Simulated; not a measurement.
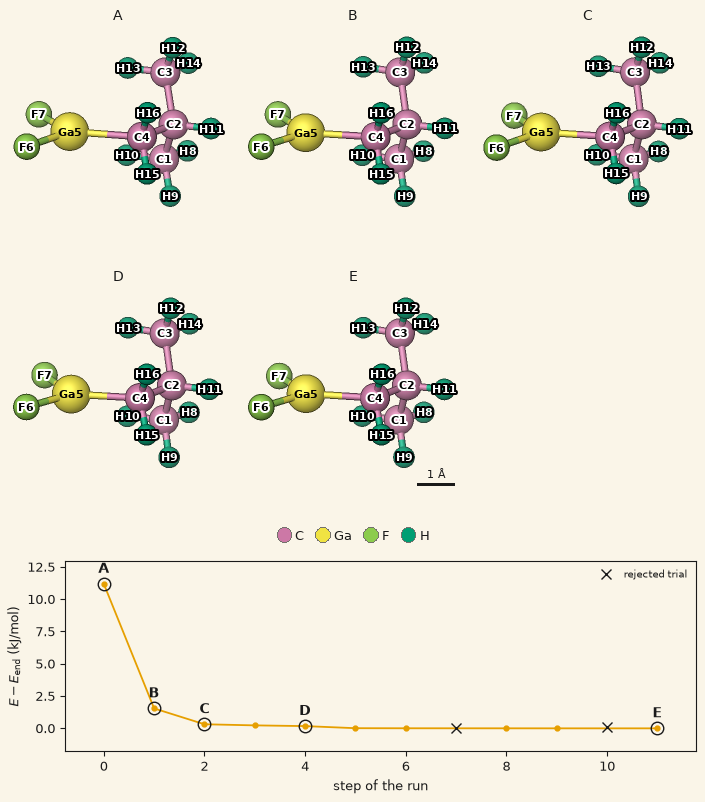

Frames of a relaxation of C$_{4}$H$_{9}$F$_{2}$Ga, marked on the history of the run. The picture is a ball-and-stick view, seen at a tilt.

The start comes from GFN2-xTB.

Level of theory: RKS PBE0-D4/def2-TZVP.

The input:
```yaml
crystal:
  periodic: [false, false, false]
  atoms:
    - {symbol: C, position_ang: [-0.359910, -1.352590, -0.808750]}
    - {symbol: C, position_ang: [0.341690, -0.731510, 0.393730]}
    - {symbol: C, position_ang: [1.624060, -0.028060, -0.036450]}
    - {symbol: C, position_ang: [-0.580890, 0.235030, 1.109520]}
    - {symbol: Ga, position_ang: [-1.163120, 1.785500, -0.119020]}
    - {symbol: F, position_ang: [-2.288970, 2.991630, 0.511470]}
    - {symbol: F, position_ang: [-0.764370, 2.203930, -1.790590]}
    - {symbol: H, position_ang: [0.286580, -2.070110, -1.308060]}
    - {symbol: H, position_ang: [-1.272740, -1.862430, -0.504090]}
    - {symbol: H, position_ang: [-0.619110, -0.564990, -1.523100]}
    - {symbol: H, position_ang: [0.595880, -1.528290, 1.106310]}
    - {symbol: H, position_ang: [2.139620, 0.397900, 0.822820]}
    - {symbol: H, position_ang: [1.378340, 0.778280, -0.734000]}
    - {symbol: H, position_ang: [2.297630, -0.720780, -0.534850]}
    - {symbol: H, position_ang: [-1.507250, -0.236710, 1.441020]}
    - {symbol: H, position_ang: [-0.107430, 0.703200, 1.974040]}
basis:
  gaussian: {orbitals: def2-TZVP}
hamiltonian: {xc: pbe0, dispersion: d4}
relax: {f_tol: 0.005, max_steps: 150}
```

Launched with:
```bash
dft run in.yaml --threads 4 --pin off --events-out ev --progress --plain --max-ram 11315MiB
```

> Describe the path.

After 9 accepted moves (11 points after the start) the energy has fallen by 11.2 kJ/mol. The largest force component goes from 0.85 to 0.0019 eV/Å. The line search rejected the trial steps at points 7, 10 of the run, counted from 0. The largest move after the best rigid fit is that of F7, 0.16 Å. By element the largest moves are F 0.16 Å, Ga 0.11 Å, H 0.09 Å, C 0.05 Å. Some distances before and after: C4–Ga5 2.062 → 1.952 Å, Ga5–F6 1.766 → 1.750 Å, C2–C4 1.516 → 1.526 Å, C1–H8 1.087 → 1.092 Å. Among the angles between lasting bonds that change: C4–Ga5–F7 132.6° → 126.3°, C4–Ga5–F6 118.7° → 123.9°, C2–C4–Ga5 111.7° → 114.3°. From step 0 to 1: F7 moves most (0.12 Å), energy −9.65 kJ/mol. From step 1 to 2: F7 moves most (0.05 Å), energy −1.23 kJ/mol. From step 2 to 4: F atoms move most (0.04 Å), energy −0.14 kJ/mol. From step 4 to 11: F7 moves most (0.03 Å), energy −0.17 kJ/mol.

| step | E − E(0), kJ/mol | largest force component, eV/Å | note |
| --- | --- | --- | --- |
| 0 | 0.00 | 0.8498 |  |
| 1 | -9.65 | 0.5277 |  |
| 2 | -10.87 | 0.1834 |  |
| 3 | -10.96 | 0.1613 |  |
| 4 | -11.01 | 0.1946 |  |
| 5 | -11.18 | 0.0562 |  |
| 6 | -11.18 | 0.0232 |  |
| 7 | -11.18 | 0.0355 | rejected |
| 8 | -11.18 | 0.0061 |  |
| 9 | -11.19 | 0.0058 |  |
| 10 | -11.11 | 0.1188 | rejected |
| 11 | -11.19 | 0.0019 |  |
